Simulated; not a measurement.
# Ag2I: a trial structure relaxed

Where does Ag2I go from the start given, fluorite type (Fm-3m, No. 225)?

Method: DFT PBE, scalar-relativistic, plane waves, PAW.

## 1. The structure to begin with

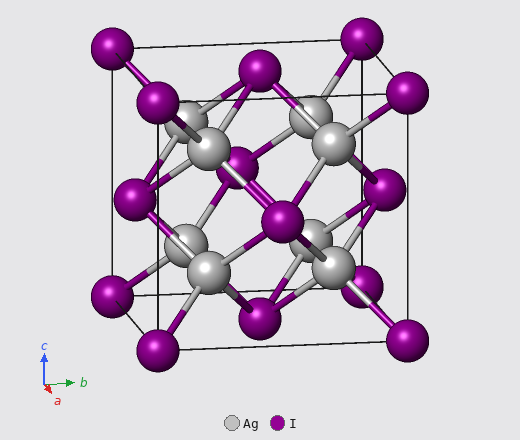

The starting structure, seen slightly off an axis (silver light grey, iodine purple). Atoms on the faces are drawn again on the opposite ones. The cell drawn here is the conventional one.

As a file:

```cif
data_structure
_symmetry_space_group_name_H-M 'P 1'
_symmetry_Int_Tables_number 1
_cell_length_a 4.8341
_cell_length_b 4.8341
_cell_length_c 4.8341
_cell_angle_alpha 60.000
_cell_angle_beta 60.000
_cell_angle_gamma 60.000
_cell_volume 79.88
loop_
_atom_site_label
_atom_site_type_symbol
_atom_site_fract_x
_atom_site_fract_y
_atom_site_fract_z
_atom_site_occupancy
Ag1 Ag 0.25000 0.25000 0.25000 1
Ag2 Ag 0.75000 0.75000 0.75000 1
I1 I 0.00000 0.00000 0.00000 1
```

## 2. Probe: one point at the start

File input.yaml:

```yaml
crystal:
  lattice:
    - [0.0, 3.4182260922, 3.4182260922]
    - [3.4182260922, 0.0, 3.4182260922]
    - [3.4182260922, 3.4182260922, 0.0]
  atoms:
    - { symbol: Ag, position: [0.25, 0.25, 0.25] }
    - { symbol: Ag, position: [0.75, 0.75, 0.75] }
    - { symbol: I, position: [0.0, 0.0, 0.0] }
basis:
  ecutwfc: 420
kpoints:
  mp_grid: { grid: [4, 4, 4] }
hamiltonian:
  xc: pbe
scf:
  occupations: { method: gaussian, width: 0.1 }
  lower_state_search: "off"
output:
  forces: true
  stress: true
  eigenvalues: true
```

Command:

```
$ dft run input.yaml --threads 1 --pin off --max-ram 2560MiB --backend cpu --events-out ev --progress --plain --runs-dir out
```

Output, cut to the lines that bear on the results:

```text
[...]
SCF converged after 8 iterations
Free energy (F): -22692.821776 eV
[...]
E sigma→0 (E₀):  -22692.807299 eV
Entropy (-TS):   -0.028955 eV (-9.652 meV/atom)
Fermi energy:    11.737286 eV
[...]
--- Forces (eV/Å), atoms counted from 1 ---
  atom   1  Ag     0.00000000    -0.00000000     0.00000000
  atom   2  Ag     0.00000000     0.00000000    -0.00000000
  atom   3  I      0.00000000    -0.00000000    -0.00000000
[...]
--- Stress (GPa, compression-positive) ---
        3.413455       0.000000      -0.000000
        0.000000       3.413455      -0.000000
       -0.000000       0.000000       3.413455
  P = ⅓ Tr σ = 3.4135 GPa (34.135 kbar)
--- Band table (eV; the first three rows and the last of 8) ---
[...]
```

Run time: 1.9 s. Hardware: 1 thread of Arm Neoverse V1, shared host; peak memory 0.32 GiB.

The probe gives pressure 3.4 GPa, largest force 0.00 eV/Å, gap on this mesh none (metal). By this gap the next run takes a mesh of 12×12×12.

## 3. The relaxation

input.yaml, as its differences from that of step 2:

```diff
@@ -12,3 +12,3 @@
 kpoints:
-  mp_grid: { grid: [4, 4, 4] }
+  mp_grid: { grid: [12, 12, 12] }
 hamiltonian:
@@ -17,3 +17,2 @@
   occupations: { method: gaussian, width: 0.1 }
-  lower_state_search: "off"
 output:
@@ -22 +21,6 @@
   eigenvalues: true
+relax:
+  adjacent_minimum: "off"
+  f_tol: 0.01
+  max_steps: 80
+  cell: { stress_tol: 0.05 }
```

Command:

```
$ dft run input.yaml --threads 1 --pin off --max-ram 2560MiB --backend cpu --events-out ev --progress --plain --runs-dir out
```

Output, cut to the lines that bear on the results:

```text
Warning: RAYON_NUM_THREADS=1 ignored (pool sized by the plan → 1); use --threads N
[...]
Pseudopotentials: kind: paw
Pseudopotential: Ag, paw, valence charge 19, recommended cutoff 420 eV (normal), Ag.paw
Pseudopotential: I, paw, valence charge 17, recommended cutoff 420 eV (normal), I.paw
Functional definition: PBE
[...]
Crystal: 3 atoms, lattice volume = 79.879 Å³
Basis set: ecut = 420 eV, 1471 PW (Γ), exchange–correlation on 72×72×72 points (8 copies of the dense FFT grid, shifted against one another)
Bands: 33, of which v1, the nominal top of the filled ones, is band 28 counted from 1 (27 counted from 0)
Symmetry: 48 space group operations
Space group: Fm-3m (ITA 225), of the structure as read, at distance tolerance 4.3e-5 Å
k-points: 72 of 1728
[...]
SCF iter   1: F=—  HF=-22692.876993 eV  |F-HF|=—  |Δ(HF+E_count)|=         —  Δρ=3.07e-3  dr2=1.54e-2  ethr=1.77e-3  ⟨swp⟩=6.5  Hψ=9818  notcnv=0
[...]
  atom   2  Ag    -0.00000000    -0.00000000    -0.00000000
  atom   3  I     -0.00000000     0.00000000     0.00000000
[...]
--- Stress (GPa, compression-positive) ---
        0.024627      -0.000000      -0.000000
       -0.000000       0.024627      -0.000000
       -0.000000       0.000000       0.024627
  P = ⅓ Tr σ = 0.0246 GPa (0.246 kbar)
--- Band table (eV; the first three rows and the last of 72) ---
[...]
--- Relaxed structure (2 steps of the walk, 2 accepted, 1 SCFs on fresh bases) ---
  F+E_penalty+E_count = -22692.95278813 eV   max|allowed force component| = 7.710e-17 eV/Å   (the final SCF, on the basis selected at the relaxed cell)
  cell:  # Å, volume = 87.6805 Å³
    - [-1.7324264911845005e-33, 3.526070650590795, 3.526070650590795]
    - [3.526070650590795, -1.8343339318424123e-33, 3.526070650590795]
    - [3.526070650590795, 3.526070650590795, -1.9362413725003242e-33]
  atoms:
    - { symbol: Ag, position: [0.25, 0.25, 0.25] }
    - { symbol: Ag, position: [0.75, 0.75, 0.75] }
    - { symbol: I, position: [2.0909500492511265e-33, -1.0392146951367878e-33, -1.5149997362837505e-33] }
```

Wall time 42 s (1 thread of Arm Neoverse V1, shared host); peak memory 0.46 GiB.

Relaxation path:

```
step  energy from step 1 (eV/cell)  largest force component (eV/Å)  pressure (GPa)  volume (Å³)
   1                        0.0000                          0.0000            3.63        79.88
   2                       -0.0791                          0.0000            0.04        87.68
   3                       -0.0805                          0.0000            0.02        87.68
```

Step 1 is the start. Step 3 repeats the geometry before it on a plane-wave basis chosen anew for that cell, so its energy need not be comparable with the rows above.

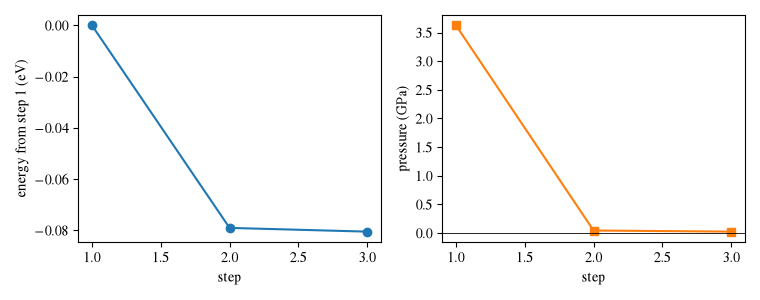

Energy and pressure along the relaxation.

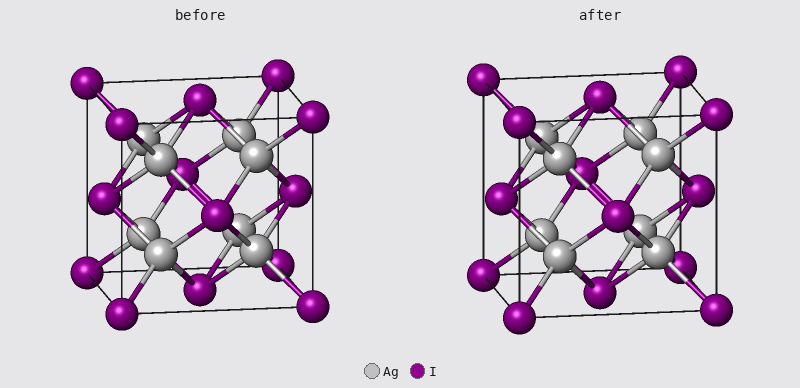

The structure before (left) and after (right) the relaxation, drawn at the same scale.

Lengths and angles in the start's conventional setting:

|  | before | after | change |
| --- | --- | --- | --- |
| a (Å) | 6.836 | 7.052 | +3.2 % |
| b (Å) | 6.836 | 7.052 | +3.2 % |
| c (Å) | 6.836 | 7.052 | +3.2 % |
| volume (Å³/atom) | 26.63 | 29.23 | +9.8 % |
| shortest distance (Å) | 2.960 | 3.054 | +3.2 % |
| space group (0.01 Å) | Fm-3m | Fm-3m | same |

Forces and stress were held to the start's 48 operations: a distortion of lower symmetry was not tested.

## 4. Second relaxation

input.yaml, as its differences from that of step 3:

```diff
@@ -2,5 +2,5 @@
   lattice:
-    - [0.0, 3.4182260922, 3.4182260922]
-    - [3.4182260922, 0.0, 3.4182260922]
-    - [3.4182260922, 3.4182260922, 0.0]
+    - [0.0, 3.5260706506, 3.5260706506]
+    - [3.5260706506, 0.0, 3.5260706506]
+    - [3.5260706506, 3.5260706506, 0.0]
   atoms:
```

Command:

```
$ dft run input.yaml --threads 1 --pin off --max-ram 2560MiB --backend cpu --events-out ev --progress --plain --runs-dir out
```

Output, cut to the lines that bear on the results:

```text
Warning: RAYON_NUM_THREADS=1 ignored (pool sized by the plan → 1); use --threads N
[...]
[... 4 set-up lines as earlier in the session ...]
[...]
Crystal: 3 atoms, lattice volume = 87.681 Å³
Basis set: ecut = 420 eV, 1687 PW (Γ), exchange–correlation on 72×72×72 points (8 copies of the dense FFT grid, shifted against one another)
Bands: 33, of which v1, the nominal top of the filled ones, is band 28 counted from 1 (27 counted from 0)
[... 1 set-up line as earlier in the session ...]
Space group: Fm-3m (ITA 225), of the structure as read, at distance tolerance 4.4e-5 Å
k-points: 72 of 1728
[...]
SCF iter   1: F=—  HF=-22692.955344 eV  |F-HF|=—  |Δ(HF+E_count)|=         —  Δρ=2.32e-3  dr2=8.68e-3  ethr=1.77e-3  ⟨swp⟩=6.3  Hψ=9509  notcnv=0
[...]
Fermi energy:    10.223149 eV
[...]
--- Forces (eV/Å), atoms counted from 1 ---
  atom   1  Ag     0.00000000     0.00000000     0.00000000
  atom   2  Ag     0.00000000     0.00000000     0.00000000
  atom   3  I     -0.00000000     0.00000000     0.00000000
[...]
--- Stress (GPa, compression-positive) ---
        0.024627       0.000000      -0.000000
       -0.000000       0.024627      -0.000000
       -0.000000      -0.000000       0.024627
  P = ⅓ Tr σ = 0.0246 GPa (0.246 kbar)
--- Band table (eV; the first three rows and the last of 72) ---
[...]
--- Relaxed structure (1 steps of the walk, 1 accepted, 1 SCFs on fresh bases) ---
  F+E_penalty+E_count = -22692.95278813 eV   max|allowed force component| = 3.701e-17 eV/Å   (the final SCF, on the basis selected at the relaxed cell)
  cell:  # Å, volume = 87.6805 Å³
    - [0.0, 3.5260706506, 3.5260706506]
    - [3.5260706506, 0.0, 3.5260706506]
    - [3.5260706506, 3.5260706506, 0.0]
  atoms:
    - { symbol: Ag, position: [0.25, 0.25, 0.25] }
    - { symbol: Ag, position: [0.75, 0.75, 0.75] }
    - { symbol: I, position: [0.0, 0.0, 0.0] }
```

Run time: 27 s. Hardware: 1 thread of Arm Neoverse V1, shared host; peak memory 0.46 GiB.

Relaxation path:

| step | E - E(step 1) (eV/cell) | largest force component (eV/Å) | pressure (GPa) | volume (Å³) |
| --- | --- | --- | --- | --- |
| 1 | 0.0000 | 0.0000 | 0.02 | 87.68 |
| 2 | 0.0000 | 0.0000 | 0.02 | 87.68 |

Step 1 is the start. Step 2 repeats the geometry before it on a plane-wave basis chosen anew for that cell, so its energy need not be comparable with the rows above.

Lengths and angles in the start's conventional setting:

|  | before | after | change |
| --- | --- | --- | --- |
| a (Å) | 7.052 | 7.052 | 0.0 % |
| b (Å) | 7.052 | 7.052 | 0.0 % |
| c (Å) | 7.052 | 7.052 | 0.0 % |
| volume (Å³/atom) | 29.23 | 29.23 | 0.0 % |
| shortest distance (Å) | 3.054 | 3.054 | 0.0 % |
| space group (0.01 Å) | Fm-3m | Fm-3m | same |

The run keeps the 48 symmetry operations of the start, so it could not have lowered the symmetry.

## 5. Results

Formation energies count from the elements, computed with the same settings in runs not shown here.

| quantity | value |
| --- | --- |
| cell (conventional) | a = 7.052 Å, b = 7.052 Å, c = 7.052 Å, α = 90.00°, β = 90.00°, γ = 90.00° |
| space group | Fm-3m (No. 225) |
| volume | 29.23 Å³/atom |
| gap on the mesh | none (metal) |
| formation energy from the elements | +0.354 eV/atom |

**Reading.** The space group stayed Fm-3m, and from the first guess the volume went from 26.63 to 29.23 Å³/atom. The formation energy of +0.35 eV/atom is positive, so the elements lie lower than this structure; another structure of the compound can lie lower. Spin-orbit coupling is left out for I. The final runs have no spin polarisation, so no magnetic state was tried and one may lie lower.
